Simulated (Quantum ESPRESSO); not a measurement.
# Band gap under strain: honeycomb PbTe monolayer

Runs of a honeycomb PbTe monolayer, by PBE in Quantum ESPRESSO; each point is a run of its own. Spin–orbit coupling is left out, which changes the bands of Pb strongly.

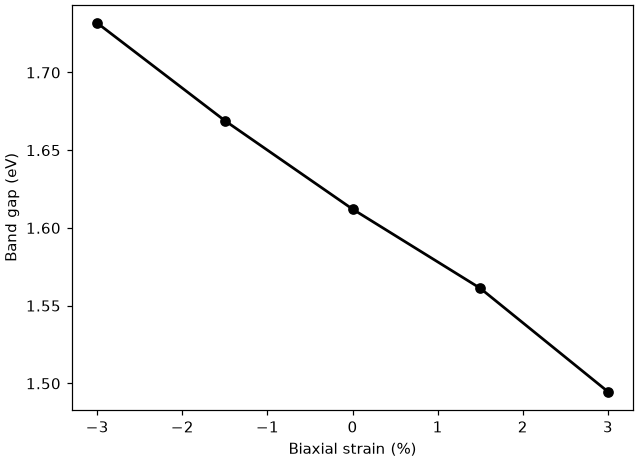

The gap is 1.61 eV in the starting cell, from which the strain counts, 1.73 eV at −3 % and 1.49 eV at +3 %. The gaps are taken between the mesh's k-points, so a finer mesh can make them a little smaller.

| Biaxial strain (%) | Band gap (eV) |
| --- | --- |
| −3 | 1.73 |
| −1.5 | 1.67 |
| 0 | 1.61 |
| 1.5 | 1.56 |
| 3 | 1.49 |

Unless a measurement is named, the values are calculated.

Run time: 5.4 min on 2 MPI ranks of Arm Neoverse V2, shared host (Quantum ESPRESSO, whole script of 5 runs, PBE, TePb, k-mesh 12×12×1, cutoff 40 Ry).

[This study's Quantum ESPRESSO runs used version 7.5.]
